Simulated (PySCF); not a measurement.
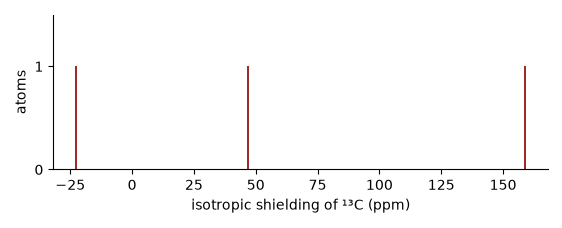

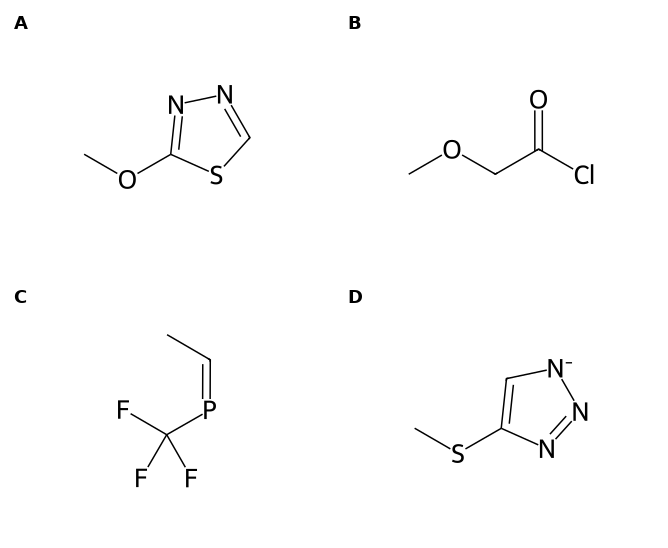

The sticks are computed shieldings of one of the molecules, for one fixed geometry (GFN2-xTB) with near-equal lines merged to their mean. Low shielding means a high chemical shift. Method: GIAO PBE0/pcSseg-1 NMR shielding, non-relativistic, gas phase (PySCF 2.14.0).

Match the spectrum to a structure.

C, `C/C=P\C(F)(F)F`. Its 3 C atoms give lines at −22.8, 47.0, 159.1 ppm.

The geometry is semi-empirical. Around P such bond lengths and angles can be off by a tenth of an ångström or more and by several degrees, and values that hang on the shape move with them.

Timing: 4 timed runs behind this (PBE0/pcSseg-1 NMR shielding; inputs of 11 atoms) took 32 to 52 s of wall time each, on one thread (processor not recorded).
